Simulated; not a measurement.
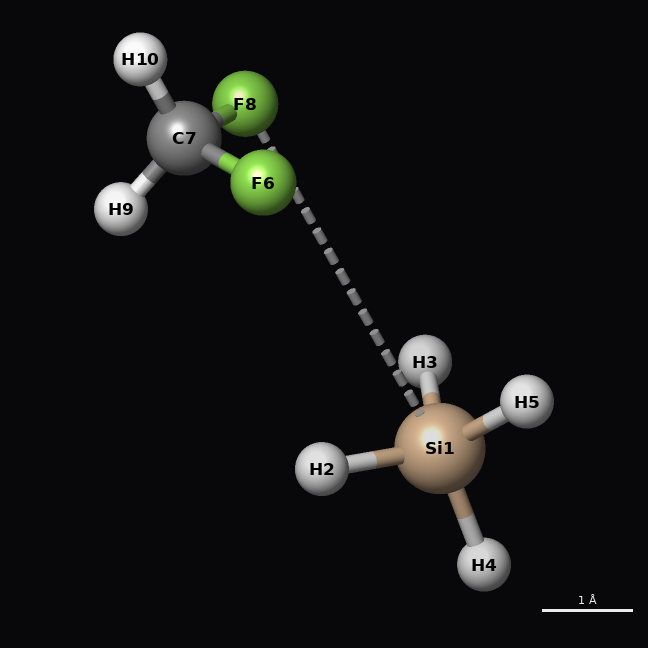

Two molecules or ions; the broken line marks their closest contact (measured against van der Waals radii). Geometry: a pair of rigid molecules at a changed separation. Program: an electronic-structure code.

Q: Which two species are they?

A: SiH4 and CH2F2 (`FCF.[SiH4]`).

Q: How long is the contact?

A: Si1···F8 is 4.97 Å.

Give the counterpoise-corrected interaction energy (kJ/mol, monomers kept as in the pair) with RHF-CCSD(T) (frozen core)/def2-TZVPPD; ωB97M-V/def2-TZVPPD; r2SCAN-D4/def2-TZVPPD; PBE-D4/def2-TZVPPD.

```csv
level,interaction energy (kJ/mol)
RHF-CCSD(T) (frozen core)/def2-TZVPPD,−0.9
ωB97M-V/def2-TZVPPD,−1.0
r2SCAN-D4/def2-TZVPPD,−0.9
PBE-D4/def2-TZVPPD,−0.9
```

Time and hardware: 12 timed runs behind this (inputs of 5 to 10 atoms) needed 2 s to 4.4 min of wall time each (median 7 s), on 4 threads of Arm Neoverse N1. The hosts were shared, and the program was a development build.
